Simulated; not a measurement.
# CsSe2I6: a trial structure relaxed

The task: take a trial cell of CsSe2I6 to zero force and stress.

Computed with an electronic-structure code (DFT PBE, scalar-relativistic, plane waves, PAW, unless a step's input says otherwise).

**1. The system as given**

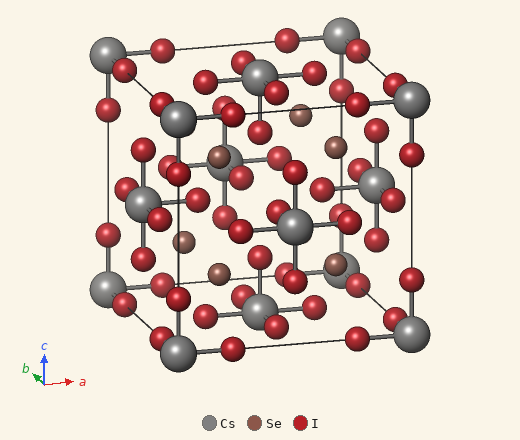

Start, viewed slightly off an axis; caesium grey, selenium brown, iodine red. Atoms on the faces are drawn again on the opposite ones. The cell drawn here is the conventional one.

As a file:

```cif
data_structure
_symmetry_space_group_name_H-M 'P 1'
_symmetry_Int_Tables_number 1
_cell_length_a 7.9257
_cell_length_b 7.9257
_cell_length_c 7.9257
_cell_angle_alpha 60.000
_cell_angle_beta 60.000
_cell_angle_gamma 60.000
_cell_volume 352.04
loop_
_atom_site_label
_atom_site_type_symbol
_atom_site_fract_x
_atom_site_fract_y
_atom_site_fract_z
_atom_site_occupancy
Cs1 Cs 0.00000 0.00000 0.00000 1
Se1 Se 0.25000 0.25000 0.25000 1
Se2 Se 0.75000 0.75000 0.75000 1
I1 I 0.76690 0.23310 0.23310 1
I2 I 0.23310 0.76690 0.23310 1
I3 I 0.23310 0.76690 0.76690 1
I4 I 0.76690 0.23310 0.76690 1
I5 I 0.23310 0.23310 0.76690 1
I6 I 0.76690 0.76690 0.23310 1
```

A structure generator made this guess: species swapped into a database cell of Cs2TaCl6 (Fm-3m, No. 225), with Se on the Cs sites, Cs on the Ta sites and I on the Cl sites. Its size is a rough estimate.

**2. Probe: one point on a coarse mesh**

input.yaml reads:

```yaml
crystal:
  lattice:
    - [0.0, 5.60431088, 5.60431088]
    - [5.60431088, 0.0, 5.60431088]
    - [5.60431088, 5.60431088, 0.0]
  atoms:
    - { symbol: Cs, position: [0.0, 0.0, 0.0] }
    - { symbol: Se, position: [0.25, 0.25, 0.25] }
    - { symbol: Se, position: [0.75, 0.75, 0.75] }
    - { symbol: I, position: [0.7669, 0.2331, 0.2331] }
    - { symbol: I, position: [0.2331, 0.7669, 0.2331] }
    - { symbol: I, position: [0.2331, 0.7669, 0.7669] }
    - { symbol: I, position: [0.7669, 0.2331, 0.7669] }
    - { symbol: I, position: [0.2331, 0.2331, 0.7669] }
    - { symbol: I, position: [0.7669, 0.7669, 0.2331] }
basis:
  ecutwfc: 420
kpoints:
  mp_grid: { grid: [4, 4, 4] }
hamiltonian:
  xc: pbe
scf:
  occupations: { method: gaussian, width: 0.1 }
  lower_state_search: "off"
output:
  forces: true
  stress: true
  eigenvalues: true
```

Started as:

```sh
$ dft run input.yaml --threads 1 --pin off --max-ram 2048MiB --backend cpu --events-out ev --progress --plain --runs-dir out
```

Log, cut to the lines that bear on the results:

```text
Warning: RAYON_NUM_THREADS=1 ignored (pool sized by the plan → 1); use --threads N
[...]
Pseudopotentials: kind: paw
Pseudopotential: Cs, paw, valence charge 9, recommended cutoff 420 eV (normal), Cs.paw
Pseudopotential: Se, paw, valence charge 16, recommended cutoff 420 eV (normal), Se.paw
Pseudopotential: I, paw, valence charge 17, recommended cutoff 420 eV (normal), I.paw
Functional definition: PBE
[...]
Crystal: 9 atoms, lattice volume = 352.044 Å³
Basis set: ecut = 420 eV, 6855 PW (Γ), exchange–correlation on 108×108×108 points (8 copies of the dense FFT grid, shifted against one another)
Bands: 86, of which v1, the nominal top of the filled ones, is band 72 counted from 1 (71 counted from 0)
[...]
Entropy (-TS):   -0.123977 eV (-13.775 meV/atom)
Fermi energy:    5.295778 eV
[...]
--- Forces (eV/Å), atoms counted from 1 ---
  atom   1  Cs     0.00000000    -0.00000000     0.00000000
  atom   2  Se    -0.00000000    -0.00000000     0.00000000
  atom   3  Se     0.00000000     0.00000000     0.00000000
  atom   4  I      5.01830947     0.00000000    -0.00000000
  atom   5  I      0.00000000     5.01830947    -0.00000000
  atom   6  I     -5.01830947     0.00000000     0.00000000
  atom   7  I     -0.00000000    -5.01830947    -0.00000000
  atom   8  I      0.00000000     0.00000000     5.01830947
[...]
--- Stress (GPa, compression-positive) ---
        9.822593       0.000000      -0.000000
        0.000000       9.822593      -0.000000
       -0.000000       0.000000       9.822593
  P = ⅓ Tr σ = 9.8226 GPa (98.226 kbar)
--- Band table (eV; the first three rows and the last of 8) ---
[...]
```

Wall time 14 s (1 thread of Arm Neoverse V2, shared host); peak memory 0.68 GiB.

The probe gives pressure 9.8 GPa, largest force 5.02 eV/Å, gap on this mesh none (metal). A guess like this is first relaxed loosely on the coarse mesh.

**3. A loose first relaxation**

Edit input.yaml of step 2 so:

```diff
@@ -28 +28,6 @@
   eigenvalues: true
+relax:
+  adjacent_minimum: "off"
+  f_tol: 0.04
+  max_steps: 70
+  cell: { stress_tol: 0.4 }
```

Started as:

```sh
$ dft run input.yaml --threads 1 --pin off --max-ram 2048MiB --backend cpu --events-out ev --progress --plain --runs-dir out
```

Log:

```text
Warning: RAYON_NUM_THREADS=1 ignored (pool sized by the plan → 1); use --threads N
Engine: dft, aarch64-unknown-linux-gnu
[... 5 set-up lines as earlier in the session ...]
  parameter kappa = 0.804
  parameter beta = 0.06672455060314922
  exchange = pbe_x(kappa = kappa, mu = beta*pi^2/3)
  correlation = pbe_c(beta = beta)
Crystal: 9 atoms, lattice volume = 352.044 Å³
Basis set: ecut = 420 eV, 6855 PW (Γ), exchange–correlation on 108×108×108 points (8 copies of the dense FFT grid, shifted against one another)
Bands: 86, of which v1, the nominal top of the filled ones, is band 72 counted from 1 (71 counted from 0)
Symmetry: 48 space group operations
Space group: Fm-3m (ITA 225), of the structure as read, at distance tolerance 7.1e-5 Å
k-points: 8 of 64
Non-local potential: Cs, projectors of the file, l = 0: 3, l = 1: 2, l = 2: 2, l = 3: 2
Non-local potential: Se, projectors of the file, l = 0: 2, l = 1: 2, l = 2: 3, l = 3: 1
Non-local potential: I, projectors of the file, l = 0: 2, l = 1: 2, l = 2: 2, l = 3: 2
PAW form: soft (Blöchl's): semilocal exchange-correlation on the pseudo side does not see the compensation charge
PAW one-centre angular grid: Cs, 194 points (default); XC on 64 Gauss nodes
PAW one-centre angular grid: Se, 590 points (default); XC on 64 Gauss nodes
PAW one-centre angular grid: I, 590 points (default); XC on 64 Gauss nodes
Initial density: superposition of atomic densities (neutral atoms: chi_scale 0, normalization atom), corrected by the library's trained network
Initial wavefunctions: pseudopotential atomic-orbital guess
Functional: x = pbe(κ = 0.804, μ = 0.2195149727645171), c = pbe(β = 0.06672455060314922)
SCF iter   1: F=—  HF=-61671.661823 eV  |F-HF|=—  |Δ(HF+E_count)|=         —  Δρ=4.70e-3  dr2=1.42e-1  ethr=1.77e-3  ⟨swp⟩=9.5  Hψ=3203  notcnv=0  defer=17
preconditioner: auto → LDOS  [metal: Δε(μ)=0.009 eV  Ē_g=9.611 eV  σ=0.100 eV  W_gap=0.05  n_scr=64 (ndim 8)  ℏωp=15.5 eV  f_vac=0.073  D(μ)=25.25/eV (n_scr^D=282)  β→1.0]
SCF iter   2: F=—  HF=-61671.674396 eV  |F-HF|=—  |Δ(HF+E_count)|=   1.26e-2  Δρ=4.49e-3  dr2=1.08e-1  ethr=9.96e-5  ⟨swp⟩=2.9  Hψ=1425  notcnv=0  defer=38
SCF iter   3: F=—  HF=-61671.649122 eV  |F-HF|=—  |Δ(HF+E_count)|=   2.53e-2  Δρ=1.01e-3  dr2=4.96e-3  ethr=7.58e-5  ⟨swp⟩=2.0  Hψ=1211  notcnv=0  defer=38
SCF iter   4: F=—  HF=-61671.648990 eV  |F-HF|=—  |Δ(HF+E_count)|=   1.31e-4  Δρ=2.05e-4  dr2=2.56e-4  ethr=3.47e-6  ⟨swp⟩=2.0  Hψ=1140  notcnv=0  defer=38
SCF iter   5: F=—  HF=-61671.649048 eV  |F-HF|=—  |Δ(HF+E_count)|=   5.74e-5  Δρ=8.65e-5  dr2=6.40e-5  ethr=1.79e-7  ⟨swp⟩=2.0  Hψ=893  notcnv=0  defer=38
SCF iter   6: F=—  HF=-61671.649011 eV  |F-HF|=—  |Δ(HF+E_count)|=   3.74e-5  Δρ=4.68e-5  dr2=2.48e-5  ethr=4.48e-8  ⟨swp⟩=1.4  Hψ=674  notcnv=0  defer=38
SCF iter   7: F=—  HF=-61671.649010 eV  |F-HF|=—  |Δ(HF+E_count)|=   9.74e-7  Δρ=2.55e-5  dr2=8.56e-6  ethr=1.73e-8  ⟨swp⟩=2.5  Hψ=1240  notcnv=0  defer=38
SCF iter   8: F=—  HF=-61671.649008 eV  |F-HF|=—  |Δ(HF+E_count)|=   1.65e-6  Δρ=6.46e-6  dr2=3.64e-7  ethr=5.98e-9  ⟨swp⟩=2.0  Hψ=1229  notcnv=0  defer=38
SCF iter   9: F=-61671.649008 eV  HF=-61671.649008 eV  |F-HF|=9.73e-8  |Δ(HF+E_count)|=   4.51e-8  Δρ=2.96e-6  dr2=9.69e-8  ethr=6.99e-11  ⟨swp⟩=15.2  Hψ=4092  notcnv=0
SCF 1 converged in 9 iterations: F = -61671.649008 eV  dr2 = 9.69e-8
relax step   1: F+E_penalty+E_count = -61671.64900786 eV  Δ(F+E_penalty+E_count) = +0.000e0 eV  max|allowed force component| = 5.018e0 eV/Å  Δτ_max = 0.0000 Å  P = +9.823 GPa  Ω = 352.044 Å³  (9 SCF iters, dr2 threshold 1.00e-7 eV, accepted)
[... from here on, the SCF cycles and remarks between the steps are left out ...]
relax step   2: F+E_penalty+E_count = -61676.63572998 eV  Δ(F+E_penalty+E_count) = -4.987e0 eV  max|allowed force component| = 2.721e0 eV/Å  Δτ_max = 0.1949 Å  P = +3.907 GPa  Ω = 366.590 Å³  energy of the carried Pulay correction = -1.168e-3 eV  (10 SCF iters, dr2 threshold 9.00e-7 eV, accepted)
relax step   3: F+E_penalty+E_count = -61679.11863782 eV  Δ(F+E_penalty+E_count) = -2.483e0 eV  max|allowed force component| = 1.572e0 eV/Å  Δτ_max = 0.1948 Å  P = +1.856 GPa  Ω = 365.105 Å³  energy of the carried Pulay correction = -1.051e-3 eV  (8 SCF iters, dr2 threshold 9.00e-7 eV, accepted)
relax step   4: F+E_penalty+E_count = -61680.28623649 eV  Δ(F+E_penalty+E_count) = -1.168e0 eV  max|allowed force component| = 3.393e-1 eV/Å  Δτ_max = 0.1981 Å  P = +1.604 GPa  Ω = 362.435 Å³  energy of the carried Pulay correction = -8.393e-4 eV  (8 SCF iters, dr2 threshold 9.00e-7 eV, accepted)
relax step   5: F+E_penalty+E_count = -61680.43327960 eV  Δ(F+E_penalty+E_count) = -1.470e-1 eV  max|allowed force component| = 1.888e-2 eV/Å  Δτ_max = 0.0485 Å  P = +1.293 GPa  Ω = 373.125 Å³  energy of the carried Pulay correction = -1.678e-3 eV  (6 SCF iters, dr2 threshold 9.00e-7 eV, accepted)
relax step   6: F+E_penalty+E_count = -61680.57306392 eV  Δ(F+E_penalty+E_count) = -1.398e-1 eV  max|allowed force component| = 2.455e-2 eV/Å  Δτ_max = 0.0220 Å  P = +0.298 GPa  Ω = 402.497 Å³  energy of the carried Pulay correction = -3.859e-3 eV  (8 SCF iters, dr2 threshold 9.00e-7 eV, accepted)
relax step   7: F+E_penalty+E_count = -61680.57583308 eV  Δ(F+E_penalty+E_count) = -2.769e-3 eV  max|allowed force component| = 2.469e-2 eV/Å  Δτ_max = 0.0000 Å  P = +0.295 GPa  Ω = 402.497 Å³  stress off target by 2.95e-1 GPa  SCF on the basis re-selected at this cell (its energy is not comparable with the rows above)  (8 SCF iters)
basis re-selected at this cell: Δ(F+E_penalty+E_count) = -2.769e-3 eV, ΔP = -0.004 GPa vs the last step (what re-selecting the basis moved, of the pressure what is left beyond the Pulay correction that the steps carried, after the strain that the cell walked since its last selection, with what the two solves' SCF thresholds leave and, on support functions, any second-order correction that the steps lacked; it is no measure of the basis error at this ecutwfc). The dense FFT grid was sized anew with the basis: this SCF ran on 60×60×60 points, the steps before it on 54×54×54, so part of this shift can come from that change (see relax.cell in the input reference). This SCF's stress stands 2.95e-1 GPa from its target on what of the cell is left free (relax.cell.stress_tol is 4.00e-1 GPa) and its largest allowed force component is 2.47e-2 eV/Å (relax.f_tol is 4.00e-2 eV/Å): within both
SCF converged after 8 iterations
Free energy (F): -61680.575833 eV
Harris-Foulkes:  -61680.575833 eV  (|F-HF|=3.23e-9)
Internal energy: -61680.437996 eV  (E = F + TS)
E sigma→0 (E₀):  -61680.506914 eV
Entropy (-TS):   -0.137837 eV (-15.315 meV/atom)
Fermi energy:    3.711687 eV
--- Per-component energies (eV) ---
  E_band       = -3404.869375
  E_kinetic    = 1502.047827
  E_local      = -19008.372623  (includes V_loc(G=0)·N_el)
  E_nonlocal   = -1711.602291
  E_hartree    = 9480.280645
  E_xc         = -1141.144647
  E_vxc        = -1080.398555  (∫ρ·V_xc dr)
  E_paw        = -37777.858237  (= ΣΔE_a)
  E_vpaw       = -2067.103936  (= ΣTr[D̂ρ^β])
  E_aug_tail   = -0.001200  (compensation charges beyond the density's cutoff)
  E_ewald      = -13023.787470
  E_smearing   = -0.137837  (= −TS)
  E_closure    = 0.000000  (closes the sum)
  Σ components = -61680.575833   (vs F -61680.575833, Δ=0.00e0)
--- Forces (eV/Å), atoms counted from 1 ---
  atom   1  Cs    -0.00000000     0.00000000    -0.00000000
  atom   2  Se     0.00000000     0.00000000     0.00000000
  atom   3  Se    -0.00000000    -0.00000000    -0.00000000
  atom   4  I      0.02468858     0.00000000     0.00000000
  atom   5  I      0.00000000     0.02468858     0.00000000
  atom   6  I     -0.02468858    -0.00000000    -0.00000000
  atom   7  I     -0.00000000    -0.02468858    -0.00000000
  atom   8  I     -0.00000000     0.00000000     0.02468858
  atom   9  I      0.00000000    -0.00000000    -0.02468858
  max |Σ_I F_I| component: 1.42e-17 eV/Å
--- Stress (GPa, compression-positive) ---
        0.294702       0.000000       0.000000
        0.000000       0.294702      -0.000000
        0.000000       0.000000       0.294702
  P = ⅓ Tr σ = 0.2947 GPa (2.947 kbar)
--- Band table (eV; the first three rows and the last of 8) ---
  k-point 0: bands = ["-43.3219", "-43.3219", "-43.3219", "-43.3219", "-43.3217", "-43.3217", "-43.3217", "-43.3217", "-43.3217", "-43.3217", "-40.7912", "-40.7910", "-40.7910", "-40.7899", "-40.7899", "-40.7899", "-40.7899", "-40.7899", "-40.7899", "-40.7893", "-40.7893", "-40.7869", "-40.7654", "-40.7654", "-40.7654", "-40.7623", "-40.7623", "-40.7623", "-40.7603", "-40.7603", "-40.7603", "-40.7571", "-40.7571", "-40.7571", "-40.7566", "-40.7536", "-40.7536", "-40.7536", "-40.7527", "-40.7527", "-16.5298", "-8.9352", "-8.1200", "-8.1200", "-8.1200", "-7.6410", "-7.6410", "-7.4514", "-7.4176", "-3.5487", "-3.5487", "-3.5487", "0.0289", "0.6813", "0.6813", "0.6813", "1.0582", "1.0582", "1.0582", "2.6711", "2.6711", "2.6711", "3.0885", "3.0885", "3.0885", "3.2055", "3.2055", "3.6764", "3.6764", "3.6764", "3.7991", "3.7991", "3.7991", "4.0953", "4.0953", "4.0953", "8.8780", "8.8780", "8.8780", "8.9142", "9.4877", "9.4931", "9.5074", "9.5074", "10.4757", "10.4757"]
[... 3 lines left out ...]
--- Relaxed structure (6 steps of the walk, 6 accepted, 1 SCFs on fresh bases) ---
  F+E_penalty+E_count = -61680.57583308 eV   max|allowed force component| = 2.469e-2 eV/Å   (the final SCF, on the basis selected at the relaxed cell)
  cell:  # Å, volume = 402.4974 Å³
    - [1.9043952972947272e-33, 5.860181202296798, 5.860181202296798]
    - [5.860181202296798, 1.331165943593973e-33, 5.860181202296798]
    - [5.860181202296798, 5.860181202296798, 2.8661467685037687e-34]
  atoms:
    - { symbol: Cs, position: [-3.439264113169969e-20, 7.222454637656643e-19, -5.846748992388682e-19] }
    - { symbol: Se, position: [0.25, 0.25, 0.25] }
    - { symbol: Se, position: [0.75, 0.75, 0.75] }
    - { symbol: I, position: [0.7081659329418266, 0.2918340670581734, 0.2918340670581734] }
    - { symbol: I, position: [0.29183406705817333, 0.7081659329418266, 0.2918340670581734] }
    - { symbol: I, position: [0.2918340670581735, 0.7081659329418265, 0.7081659329418266] }
    - { symbol: I, position: [0.7081659329418265, 0.2918340670581735, 0.7081659329418266] }
    - { symbol: I, position: [0.29183406705817333, 0.29183406705817333, 0.7081659329418266] }
    - { symbol: I, position: [0.7081659329418265, 0.7081659329418265, 0.2918340670581735] }
```

Wall time 1.9 min (1 thread of Arm Neoverse V2, shared host); peak memory 0.77 GiB.

The steps of the relaxation:

```csv
step,E - E(step 1) (eV/cell),largest force component (eV/Å),pressure (GPa),volume (Å³)
1,0.0000,5.0183,9.82,352.04
2,-4.9867,2.7210,3.91,366.59
3,-7.4696,1.5717,1.86,365.11
4,-8.6372,0.3393,1.60,362.44
5,-8.7843,0.0189,1.29,373.13
6,-8.9241,0.0245,0.30,402.50
7,-8.9268,0.0247,0.29,402.50
```

Step 1 is the start. Step 7 repeats the geometry before it on a plane-wave basis chosen anew for that cell, so its energy need not be comparable with the rows above.

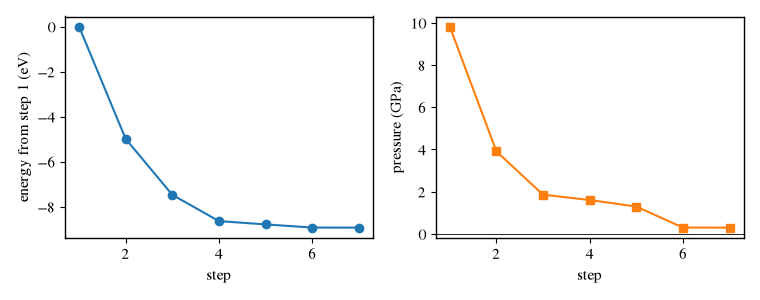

Energy and pressure along the relaxation.

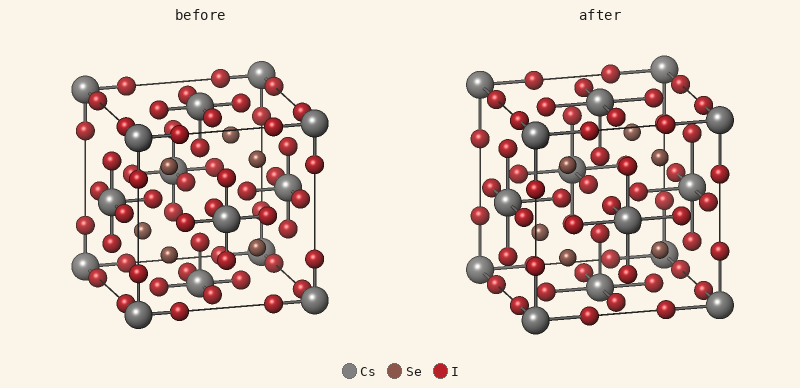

Before and after, at one scale.

Lengths and angles in the start's conventional setting:

|  | before | after | change |
| --- | --- | --- | --- |
| a (Å) | 11.209 | 11.720 | +4.6 % |
| b (Å) | 11.209 | 11.720 | +4.6 % |
| c (Å) | 11.209 | 11.720 | +4.6 % |
| volume (Å³/atom) | 39.12 | 44.72 | +14.3 % |
| shortest distance (Å) | 2.613 | 3.420 | +30.9 % |
| space group (0.01 Å) | Fm-3m | Fm-3m | same |

Forces and stress were held to the start's 48 operations: a distortion of lower symmetry was not tested.

(Part 1 of 3 ends here.)
